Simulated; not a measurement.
# Au2SeS2: what a guessed cell relaxes into, part 2 of 3

Aim: relax a trial structure of Au2SeS2 and see where it ends.

DFT PBE, scalar-relativistic, plane waves, PAW. Earlier steps stand in the parts before.

### Step 4. Rough relaxation on the coarse mesh

File input.yaml:

```yaml
crystal:
  lattice:
    - [4.30938994, 0.0, 0.0]
    - [-2.15469497, 3.73204117, 0.0]
    - [0.0, 0.0, 4.49451751]
  atoms:
    - { symbol: Se, position: [0.0, 0.0, 0.5] }
    - { symbol: S, position: [0.33333333, 0.66666667, 0.0] }
    - { symbol: S, position: [0.66666667, 0.33333333, 0.0] }
    - { symbol: Au, position: [0.33333333, 0.66666667, 0.5] }
    - { symbol: Au, position: [0.66666667, 0.33333333, 0.5] }
basis:
  ecutwfc: 420
kpoints:
  mp_grid: { grid: [6, 6, 4] }
hamiltonian:
  xc: pbe
scf:
  occupations: { method: gaussian, width: 0.1 }
  lower_state_search: "off"
output:
  forces: true
  stress: true
  eigenvalues: true
relax:
  adjacent_minimum: "off"
  f_tol: 0.04
  max_steps: 70
  cell: { stress_tol: 0.4 }
```

Run with:

```bash
dft run input.yaml --threads 1 --pin off --max-ram 2048MiB --backend cpu --events-out ev --progress --plain --runs-dir out
```

The log of the run:

```text
Warning: RAYON_NUM_THREADS=1 ignored (pool sized by the plan → 1); use --threads N
Engine: dft, aarch64-unknown-linux-gnu
Pseudopotentials: kind: paw
Pseudopotential: Se, paw, valence charge 16, recommended cutoff 420 eV (normal), Se.paw
Pseudopotential: S, paw, valence charge 6, recommended cutoff 420 eV (normal), S.paw
Pseudopotential: Au, paw, valence charge 19, recommended cutoff 420 eV (normal), Au.paw
Functional definition: PBE
  parameter kappa = 0.804
  parameter beta = 0.06672455060314922
  exchange = pbe_x(kappa = kappa, mu = beta*pi^2/3)
  correlation = pbe_c(beta = beta)
Crystal: 5 atoms, lattice volume = 72.285 Å³
Basis set: ecut = 420 eV, 1425 PW (Γ), exchange–correlation on 60×60×64 points (8 copies of the dense FFT grid, shifted against one another)
Bands: 40, of which v1, the nominal top of the filled ones, is band 33 counted from 1 (32 counted from 0)
Symmetry: 24 space group operations
Space group: P6/mmm (ITA 191), of the structure as read, at distance tolerance 4.2e-5 Å
k-points: 21 of 144
Non-local potential: Se, projectors of the file, l = 0: 2, l = 1: 2, l = 2: 3, l = 3: 1
Non-local potential: S, projectors of the file, l = 0: 2, l = 1: 2, l = 2: 2
Non-local potential: Au, projectors of the file, l = 0: 3, l = 1: 2, l = 2: 2, l = 3: 1
PAW form: soft (Blöchl's): semilocal exchange-correlation on the pseudo side does not see the compensation charge
PAW one-centre angular grid: Se, 590 points (default); XC on 64 Gauss nodes
PAW one-centre angular grid: S, 110 points (default); XC on 64 Gauss nodes
PAW one-centre angular grid: Au, 590 points (default); XC on 64 Gauss nodes
Initial density: superposition of atomic densities (neutral atoms: chi_scale 0, normalization atom), corrected by the library's trained network
Initial wavefunctions: pseudopotential atomic-orbital guess
Functional: x = pbe(κ = 0.804, μ = 0.2195149727645171), c = pbe(β = 0.06672455060314922)
SCF iter   1: F=—  HF=-33564.403396 eV  |F-HF|=—  |Δ(HF+E_count)|=         —  Δρ=1.21e-2  dr2=2.72e-1  ethr=1.77e-3  ⟨swp⟩=6.6  Hψ=3428  notcnv=0  defer=1
preconditioner: auto → LDOS  [insulator: Δε(μ)=0.103 eV  Ē_g=11.730 eV  σ=0.100 eV  W_gap=0.50  n_scr=20 (ndim 8)  ℏωp=27.6 eV  f_vac=0.011  D(μ)=2.20/eV (n_scr^D=20)  ε∞_Penn≈6.5  β→1.0]
SCF iter   2: F=—  HF=-33564.339810 eV  |F-HF|=—  |Δ(HF+E_count)|=   6.36e-2  Δρ=3.26e-3  dr2=5.00e-3  ethr=4.12e-4  ⟨swp⟩=2.4  Hψ=1201  notcnv=0  defer=32
SCF iter   3: F=—  HF=-33564.339286 eV  |F-HF|=—  |Δ(HF+E_count)|=   5.24e-4  Δρ=9.86e-4  dr2=1.37e-3  ethr=7.58e-6  ⟨swp⟩=2.3  Hψ=1422  notcnv=0  defer=32
SCF iter   4: F=—  HF=-33564.338974 eV  |F-HF|=—  |Δ(HF+E_count)|=   3.12e-4  Δρ=1.48e-4  dr2=2.60e-5  ethr=2.08e-6  ⟨swp⟩=2.0  Hψ=1322  notcnv=0  defer=32
SCF iter   5: F=—  HF=-33564.338938 eV  |F-HF|=—  |Δ(HF+E_count)|=   3.65e-5  Δρ=5.09e-5  dr2=2.44e-6  ethr=3.95e-8  ⟨swp⟩=2.0  Hψ=1328  notcnv=0  defer=32
SCF iter   6: F=—  HF=-33564.338937 eV  |F-HF|=—  |Δ(HF+E_count)|=   4.75e-7  Δρ=1.85e-5  dr2=4.96e-7  ethr=3.70e-9  ⟨swp⟩=2.1  Hψ=1332  notcnv=0  defer=32
SCF iter   7: F=-33564.338937 eV  HF=-33564.338937 eV  |F-HF|=2.46e-8  |Δ(HF+E_count)|=   6.30e-8  Δρ=5.07e-6  dr2=2.83e-8  ethr=1.52e-10  ⟨swp⟩=8.4  Hψ=3790  notcnv=0
SCF 1 converged in 7 iterations: F = -33564.338937 eV  dr2 = 2.83e-8
relax step   1: F+E_penalty+E_count = -33564.33893711 eV  Δ(F+E_penalty+E_count) = +0.000e0 eV  max|allowed force component| = 5.884e-16 eV/Å  Δτ_max = 0.0000 Å  P = +73.517 GPa  Ω = 72.285 Å³  (7 SCF iters, dr2 threshold 1.00e-7 eV, accepted)
Crystal: 5 atoms, lattice volume = 82.697 Å³
Basis set: ecut = 420 eV, 1617 PW (Γ), exchange–correlation on 60×60×64 points (8 copies of the dense FFT grid, shifted against one another)
Initial density: handed on by an earlier stage of this run
Initial wavefunctions: those handed on with the density
iter 1 solved again at ethr=1.02e-3 eV; its pass at ethr=3.10e-3 eV (dr2=6.71e-1 eV) is discarded
SCF iter   1: F=—  HF=-33567.785132 eV  |F-HF|=—  |Δ(HF+E_count)|=         —  Δρ=1.84e-2  dr2=6.74e-1  ethr=1.02e-3  ⟨swp⟩=1.1  Hψ=4828  notcnv=0
preconditioner: auto → LDOS  [insulator: Δε(μ)=0.109 eV  Ē_g=10.766 eV  σ=0.100 eV  W_gap=0.55  n_scr=20 (ndim 8)  ℏωp=25.8 eV  f_vac=0.022  D(μ)=3.11/eV (n_scr^D=20)  ε∞_Penn≈6.8  β→1.0]
SCF iter   2: F=—  HF=-33567.665141 eV  |F-HF|=—  |Δ(HF+E_count)|=   1.20e-1  Δρ=5.81e-3  dr2=2.31e-2  ethr=1.02e-3  ⟨swp⟩=2.2  Hψ=1268  notcnv=0
SCF iter   3: F=—  HF=-33567.661771 eV  |F-HF|=—  |Δ(HF+E_count)|=   3.37e-3  Δρ=2.96e-3  dr2=7.79e-3  ethr=3.49e-5  ⟨swp⟩=2.0  Hψ=1727  notcnv=0
SCF iter   4: F=—  HF=-33567.659326 eV  |F-HF|=—  |Δ(HF+E_count)|=   2.45e-3  Δρ=9.94e-4  dr2=1.01e-3  ethr=1.18e-5  ⟨swp⟩=2.0  Hψ=1313  notcnv=0
SCF iter   5: F=—  HF=-33567.659118 eV  |F-HF|=—  |Δ(HF+E_count)|=   2.08e-4  Δρ=2.57e-4  dr2=8.05e-5  ethr=1.53e-6  ⟨swp⟩=2.3  Hψ=1383  notcnv=0
SCF iter   6: F=—  HF=-33567.659101 eV  |F-HF|=—  |Δ(HF+E_count)|=   1.73e-5  Δρ=6.27e-5  dr2=2.93e-6  ethr=1.22e-7  ⟨swp⟩=2.0  Hψ=1384  notcnv=0
SCF iter   7: F=-33567.659100 eV  HF=-33567.659100 eV  |F-HF|=3.45e-8  |Δ(HF+E_count)|=   9.04e-7  Δρ=8.77e-6  dr2=6.95e-8  ethr=7.58e-10  ⟨swp⟩=9.1  Hψ=4325  notcnv=0
SCF 2 converged in 7 iterations: F = -33567.659100 eV  dr2 = 6.95e-8
relax step   2: F+E_penalty+E_count = -33567.65910014 eV  Δ(F+E_penalty+E_count) = -3.320e0 eV  max|allowed force component| = 2.257e-16 eV/Å  Δτ_max = 0.0000 Å  P = +32.811 GPa  Ω = 82.697 Å³  energy of the carried Pulay correction = -3.656e-3 eV  (7 SCF iters, dr2 threshold 5.00e-7 eV, accepted)
Crystal: 5 atoms, lattice volume = 93.517 Å³
Basis set: ecut = 420 eV, 1835 PW (Γ), exchange–correlation on 60×60×64 points (8 copies of the dense FFT grid, shifted against one another)
iter 1 solved again at ethr=9.63e-4 eV; its pass at ethr=3.10e-3 eV (dr2=6.36e-1 eV) is discarded
SCF iter   1: F=—  HF=-33569.162401 eV  |F-HF|=—  |Δ(HF+E_count)|=         —  Δρ=1.68e-2  dr2=6.39e-1  ethr=9.63e-4  ⟨swp⟩=1.4  Hψ=4945  notcnv=0
preconditioner: auto → LDOS  [metal: Δε(μ)=0.053 eV  Ē_g=9.830 eV  σ=0.100 eV  W_gap=0.29  n_scr=20 (ndim 8)  ℏωp=24.3 eV  f_vac=0.030  D(μ)=4.03/eV (n_scr^D=28)  β→1.0]
SCF iter   2: F=—  HF=-33569.055770 eV  |F-HF|=—  |Δ(HF+E_count)|=   1.07e-1  Δρ=5.49e-3  dr2=2.45e-2  ethr=9.63e-4  ⟨swp⟩=2.1  Hψ=1345  notcnv=0
SCF iter   3: F=—  HF=-33569.052230 eV  |F-HF|=—  |Δ(HF+E_count)|=   3.54e-3  Δρ=1.87e-3  dr2=5.01e-3  ethr=3.72e-5  ⟨swp⟩=2.0  Hψ=1647  notcnv=0  defer=2
SCF iter   4: F=—  HF=-33569.050021 eV  |F-HF|=—  |Δ(HF+E_count)|=   2.21e-3  Δρ=3.59e-4  dr2=1.24e-4  ethr=7.60e-6  ⟨swp⟩=2.0  Hψ=1366  notcnv=0  defer=2
SCF iter   5: F=—  HF=-33569.050147 eV  |F-HF|=—  |Δ(HF+E_count)|=   1.26e-4  Δρ=1.82e-4  dr2=7.78e-5  ethr=1.88e-7  ⟨swp⟩=2.0  Hψ=1426  notcnv=0  defer=2
SCF iter   6: F=—  HF=-33569.050132 eV  |F-HF|=—  |Δ(HF+E_count)|=   1.53e-5  Δρ=8.72e-5  dr2=1.61e-5  ethr=1.18e-7  ⟨swp⟩=2.0  Hψ=1341  notcnv=0  defer=2
SCF iter   7: F=—  HF=-33569.050128 eV  |F-HF|=—  |Δ(HF+E_count)|=   3.72e-6  Δρ=1.71e-5  dr2=6.64e-7  ethr=2.43e-8  ⟨swp⟩=2.0  Hψ=1410  notcnv=0  defer=2
SCF iter   8: F=-33569.050128 eV  HF=-33569.050128 eV  |F-HF|=6.29e-9  |Δ(HF+E_count)|=   1.63e-7  Δρ=2.69e-6  dr2=1.03e-8  ethr=7.58e-10  ⟨swp⟩=9.0  Hψ=3731  notcnv=0
SCF 3 converged in 8 iterations: F = -33569.050128 eV  dr2 = 1.03e-8
relax step   3: F+E_penalty+E_count = -33569.05012815 eV  Δ(F+E_penalty+E_count) = -1.391e0 eV  max|allowed force component| = 1.628e-16 eV/Å  Δτ_max = 0.0000 Å  P = +10.568 GPa  Ω = 93.517 Å³  energy of the carried Pulay correction = -6.968e-3 eV  (8 SCF iters, dr2 threshold 5.00e-7 eV, accepted)
[... 12 lines left out ...]
relax step   4: F+E_penalty+E_count = -33569.32204343 eV  Δ(F+E_penalty+E_count) = -2.719e-1 eV  max|allowed force component| = 1.180e-16 eV/Å  Δτ_max = 0.0000 Å  P = -1.007 GPa  Ω = 103.568 Å³  energy of the carried Pulay correction = -9.603e-3 eV  (7 SCF iters, dr2 threshold 5.00e-7 eV, accepted)
[... 8 lines left out ...]
relax step   5: F+E_penalty+E_count = -33569.32817812 eV  Δ(F+E_penalty+E_count) = -6.135e-3 eV  max|allowed force component| = 1.226e-16 eV/Å  Δτ_max = 0.0000 Å  P = +0.050 GPa  Ω = 102.362 Å³  energy of the carried Pulay correction = -9.325e-3 eV  (4 SCF iters, dr2 threshold 5.00e-7 eV, accepted)
[... 12 lines left out ...]
relax step   6: F+E_penalty+E_count = -33569.37110212 eV  Δ(F+E_penalty+E_count) = -4.292e-2 eV  max|allowed force component| = 1.485e-16 eV/Å  Δτ_max = 0.0000 Å  P = +0.907 GPa  Ω = 102.362 Å³  stress off target by 1.11e0 GPa  SCF on the basis re-selected at this cell (its energy is not comparable with the rows above)  (7 SCF iters)
[... 10 lines left out ...]
relax step   7: F+E_penalty+E_count = -33569.37510320 eV  Δ(F+E_penalty+E_count) = -4.001e-3 eV  max|allowed force component| = 6.291e-17 eV/Å  Δτ_max = 0.0000 Å  P = +0.126 GPa  Ω = 103.368 Å³  energy of the carried Pulay correction = -1.586e-4 eV  (5 SCF iters, dr2 threshold 5.00e-7 eV, accepted)
iter 1 solved again at ethr=1.13e-7 eV; its pass at ethr=3.10e-3 eV (dr2=7.48e-5 eV) is discarded
SCF iter   1: F=—  HF=-33569.373864 eV  |F-HF|=—  |Δ(HF+E_count)|=         —  Δρ=2.92e-4  dr2=1.95e-6  ethr=1.13e-7  ⟨swp⟩=3.5  Hψ=5297  notcnv=0
preconditioner: auto → LDOS  [metal: Δε(μ)=0.086 eV  Ē_g=9.104 eV  σ=0.100 eV  W_gap=0.44  n_scr=20 (ndim 8)  ℏωp=23.1 eV  f_vac=0.041  D(μ)=3.62/eV (n_scr^D=20)  β→1.0]
SCF iter   2: F=—  HF=-33569.375257 eV  |F-HF|=—  |Δ(HF+E_count)|=   1.39e-3  Δρ=5.49e-6  dr2=6.81e-8  ethr=2.95e-9  ⟨swp⟩=2.3  Hψ=1269  notcnv=0
SCF iter   3: F=—  HF=-33569.375257 eV  |F-HF|=—  |Δ(HF+E_count)|=   2.59e-8  Δρ=2.07e-6  dr2=3.73e-9  ethr=4.85e-12  ⟨swp⟩=7.0  Hψ=3569  notcnv=0
SCF iter   4: F=-33569.375257 eV  HF=-33569.375257 eV  |F-HF|=4.58e-10  |Δ(HF+E_count)|=   2.34e-9  Δρ=7.43e-7  dr2=6.69e-10  ethr=4.85e-12  ⟨swp⟩=4.0  Hψ=2736  notcnv=0
SCF 8 converged in 4 iterations: F = -33569.375257 eV  dr2 = 6.69e-10
relax step   8: F+E_penalty+E_count = -33569.37525721 eV  Δ(F+E_penalty+E_count) = -1.540e-4 eV  max|allowed force component| = 3.192e-17 eV/Å  Δτ_max = 0.0000 Å  P = +0.124 GPa  Ω = 103.368 Å³  stress off target by 1.82e-1 GPa  SCF on the basis re-selected at this cell (its energy is not comparable with the rows above)  (4 SCF iters)
basis re-selected at this cell: Δ(F+E_penalty+E_count) = -1.540e-4 eV, ΔP = -0.003 GPa vs the last step (what re-selecting the basis moved, of the pressure what is left beyond the Pulay correction that the steps carried, after the strain that the cell walked since its last selection, with what the two solves' SCF thresholds leave and, on support functions, any second-order correction that the steps lacked; it is no measure of the basis error at this ecutwfc). This SCF's stress stands 1.82e-1 GPa from its target on what of the cell is left free (relax.cell.stress_tol is 4.00e-1 GPa) and its largest allowed force component is 3.19e-17 eV/Å (relax.f_tol is 4.00e-2 eV/Å): within both
SCF converged after 4 iterations
Free energy (F): -33569.375257 eV
Harris-Foulkes:  -33569.375257 eV  (|F-HF|=4.58e-10)
Internal energy: -33569.357151 eV  (E = F + TS)
E sigma→0 (E₀):  -33569.366204 eV
Entropy (-TS):   -0.018107 eV (-3.621 meV/atom)
Fermi energy:    10.697527 eV
--- Per-component energies (eV) ---
  E_band       = -1086.119611
  E_kinetic    = 1532.518263
  E_local      = -8584.243125  (includes V_loc(G=0)·N_el)
  E_nonlocal   = -388.763878
  E_hartree    = 3843.443162
  E_xc         = -750.065007
  E_vxc        = -817.802019  (∫ρ·V_xc dr)
  E_paw        = -22525.170147  (= ΣΔE_a)
  E_vpaw       = -514.717277  (= ΣTr[D̂ρ^β])
  E_aug_tail   = 0.002317  (compensation charges beyond the density's cutoff)
  E_ewald      = -6697.078737
  E_smearing   = -0.018107  (= −TS)
  E_closure    = 0.000000  (closes the sum)
  Σ components = -33569.375257   (vs F -33569.375257, Δ=0.00e0)
--- Forces (eV/Å), atoms counted from 1 ---
  atom   1  Se     0.00000000    -0.00000000     0.00000000
  atom   2  S     -0.00000000     0.00000000     0.00000000
  atom   3  S      0.00000000    -0.00000000    -0.00000000
  atom   4  Au     0.00000000    -0.00000000    -0.00000000
  atom   5  Au    -0.00000000     0.00000000     0.00000000
  max |Σ_I F_I| component: 2.54e-17 eV/Å
--- Stress (GPa, compression-positive) ---
        0.181975       0.000000      -0.000000
        0.000000       0.181975      -0.000000
        0.000000      -0.000000       0.007278
  P = ⅓ Tr σ = 0.1237 GPa (1.237 kbar)
--- Band table (eV; the first three rows and the last of 21) ---
  k-point 0: bands = ["-95.0651", "-95.0577", "-46.6336", "-46.6166", "-46.4914", "-46.4914", "-46.3992", "-46.3992", "-37.0540", "-37.0540", "-36.8239", "-36.8239", "-36.7479", "-3.6998", "-1.9249", "-1.1943", "5.0016", "5.0016", "5.7869", "5.8880", "5.8880", "5.9689", "5.9689", "6.0749", "6.9273", "6.9273", "7.0964", "7.0964", "7.7137", "8.3229", "8.7494", "9.9947", "9.9947", "10.2760", "11.5404", "11.5404", "14.8882", "15.1359", "15.1359", "17.0306"]
  k-point 1: bands = ["-95.0651", "-95.0577", "-46.6337", "-46.6166", "-46.4914", "-46.4914", "-46.3992", "-46.3992", "-37.0540", "-37.0540", "-36.8239", "-36.8239", "-36.7479", "-3.4476", "-2.0433", "-0.9403", "4.1957", "5.0326", "5.0326", "5.3352", "5.3352", "5.4687", "6.1491", "6.1491", "6.3293", "6.7730", "6.7730", "7.7810", "7.7810", "9.3434", "10.3128", "10.3128", "10.3258", "11.4189", "11.4189", "11.8175", "14.3183", "14.3183", "16.0860", "18.0588"]
  k-point 2: bands = ["-95.0651", "-95.0577", "-46.6338", "-46.6167", "-46.4914", "-46.4914", "-46.3992", "-46.3992", "-37.0540", "-37.0540", "-36.8239", "-36.8239", "-36.7479", "-3.0840", "-2.2677", "-0.6299", "3.3129", "4.3223", "5.0665", "5.0665", "5.0666", "5.0666", "6.1707", "6.1707", "6.3567", "6.6308", "6.6308", "8.4121", "8.4121", "9.1965", "10.7561", "10.7561", "11.0349", "11.1549", "11.1549", "13.5404", "13.5404", "15.1660", "16.8971", "18.7518"]
  k-point 20: bands = ["-95.0614", "-95.0614", "-46.6253", "-46.6253", "-46.5004", "-46.4454", "-46.4454", "-46.3903", "-37.0541", "-37.0541", "-36.8239", "-36.8239", "-36.7478", "-2.0498", "-2.0498", "-1.8706", "3.6266", "3.6266", "4.3431", "4.9946", "4.9946", "5.5892", "5.9994", "5.9994", "6.2978", "6.2978", "7.0432", "7.9444", "8.0622", "9.7655", "9.7655", "9.9412", "12.1132", "12.1132", "12.2044", "13.8480", "16.9886", "16.9886", "17.7181", "17.7181"]
--- Relaxed structure (6 steps of the walk, 6 accepted, 2 SCFs on fresh bases) ---
  F+E_penalty+E_count = -33569.37525721 eV   max|allowed force component| = 3.192e-17 eV/Å   (the final SCF, on the basis selected at the relaxed cell)
  cell:  # Å, volume = 103.3677 Å³
    - [4.92555867155818, 4.781737770829822e-33, -1.8945719350997957e-17]
    - [-2.46277933577909, 4.265658937400116, 9.472859675498981e-18]
    - [-1.9759610633210127e-17, 4.433028426631991e-33, 4.919751222124422]
  atoms:
    - { symbol: Se, position: [3.851859888774472e-34, -1.0063027775095739e-34, 0.5] }
    - { symbol: S, position: [0.3333333333333333, 0.6666666666666666, 1.0888620531371708e-34] }
    - { symbol: S, position: [0.6666666666666666, 0.3333333333333333, 3.851859888774472e-34] }
    - { symbol: Au, position: [0.3333333333333333, 0.6666666666666666, 0.5] }
    - { symbol: Au, position: [0.6666666666666666, 0.3333333333333333, 0.5] }
```

Wall time 31 s (1 thread of Arm Neoverse V2, shared host); peak memory 0.41 GiB.

Step by step:

| step | energy from step 1 (eV/cell) | largest force component (eV/Å) | pressure (GPa) | volume (Å³) |
| --- | --- | --- | --- | --- |
| 1 | 0.0000 | 0.0000 | 73.52 | 72.28 |
| 2 | -3.3202 | 0.0000 | 32.81 | 82.70 |
| 3 | -4.7112 | 0.0000 | 10.57 | 93.52 |
| 4 | -4.9831 | 0.0000 | -1.01 | 103.57 |
| 5 | -4.9892 | 0.0000 | 0.05 | 102.36 |
| 6 | -5.0322 | 0.0000 | 0.91 | 102.36 |
| 7 | -5.0362 | 0.0000 | 0.13 | 103.37 |
| 8 | -5.0363 | 0.0000 | 0.12 | 103.37 |

Step 1 is the start. Steps 6, 8 each repeat the geometry before them on a plane-wave basis chosen anew, so the energy can jump there without any move.

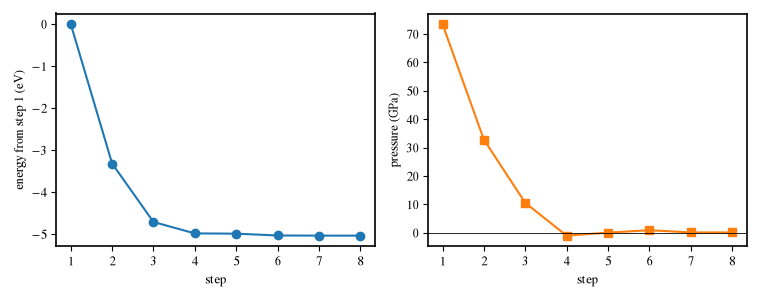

Energy and pressure along the relaxation.

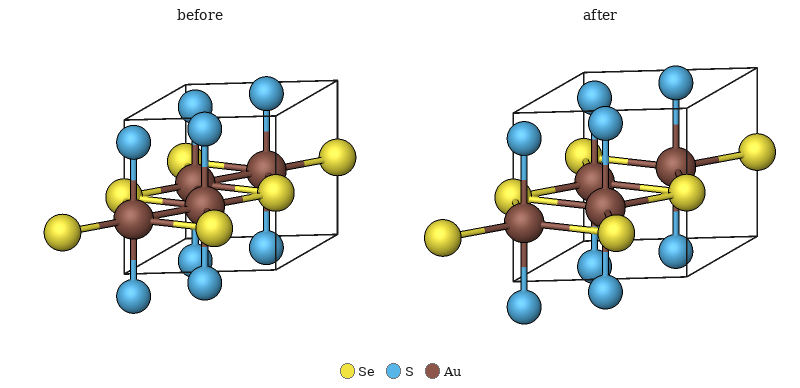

The structure before (left) and after (right) the relaxation, drawn at the same scale.

|  | before | after | change |
| --- | --- | --- | --- |
| a (Å) | 4.309 | 4.926 | +14.3 % |
| b (Å) | 4.309 | 4.926 | +14.3 % |
| c (Å) | 4.495 | 4.920 | +9.5 % |
| volume (Å³/atom) | 14.46 | 20.67 | +43.0 % |
| shortest distance (Å) | 2.247 | 2.460 | +9.5 % |
| space group (0.01 Å) | P6/mmm | P6/mmm | same |

The run keeps the 24 symmetry operations of the start, so it could not have lowered the symmetry.

### Step 5. Spin check on a coarse mesh

File input.yaml:

```yaml
crystal:
  lattice:
    - [4.9255586716, 0.0, 0.0]
    - [-2.4627793358, 4.2656589374, 0.0]
    - [0.0, 0.0, 4.9197512221]
  atoms:
    - { symbol: Se, position: [0.0, 0.0, 0.5] }
    - { symbol: S, position: [0.3333333333, 0.6666666667, 0.0] }
    - { symbol: S, position: [0.6666666667, 0.3333333333, 0.0] }
    - { symbol: Au, position: [0.3333333333, 0.6666666667, 0.5], spin: 1.0 }
    - { symbol: Au, position: [0.6666666667, 0.3333333333, 0.5], spin: 1.0 }
basis:
  ecutwfc: 420
kpoints:
  mp_grid: { grid: [6, 6, 4] }
hamiltonian:
  xc: pbe
scf:
  occupations: { method: gaussian, width: 0.1 }
  lower_state_search: "off"
output:
  forces: true
  stress: true
  eigenvalues: true
  populations: true
magnetization:
  spin_polarized: true
```

Run with:

```bash
dft run input.yaml --threads 1 --pin off --max-ram 2048MiB --backend cpu --events-out ev --progress --plain --runs-dir out
```

The log of the run (excerpt; [...] marks lines left out):

```text
[...]
SCF converged after 16 iterations
Magnetization: 0.0000 μB (33.0000 up, 33.0000 down)
Absolute magnetization: 0.0000 μB (∫|ρ↑−ρ↓|, with the PAW one-centre terms)
Spin contamination: 0.0000 ħ² per cell (⟨S²⟩ above its minimum at these occupations)
[...]
        0.000000       0.181957       0.000000
        0.000000       0.000000       0.007277
  P = ⅓ Tr σ = 0.1237 GPa (1.237 kbar)
--- Band table (eV; the first three rows and the last of 42) ---
[...]
--- Löwdin populations: 5 sites ---
  site symbol       q [e]    m [muB]
     0     Se     16.4369    -0.0000
     1      S      6.1596     0.0000
     2      S      6.1596     0.0000
     3     Au     18.4248    -0.0000
     4     Au     18.4248    -0.0000
  spilling = 0.005974 (of n_electrons = 66.000000)
```

It took 16 s on 1 thread of Arm Neoverse V2, shared host; peak memory 0.45 GiB.

By site:

| atom | Löwdin electrons |
| --- | --- |
| Se1 | 16.44 |
| S2 | 6.16 |
| S3 | 6.16 |
| Au4 | 18.42 |
| Au5 | 18.42 |

The Löwdin counts miss 0.39 of the 66 electrons, which the atomic orbitals do not span, so they are no charges.

The same cell is solved with trial moments on Au. The largest site moment that stays is 0.00 μB and the cell's total 0.00 μB. The workflow keeps spin only above 0.25 μB on a site, so the next run goes without spin.

(Continued in part 3 of 3.)
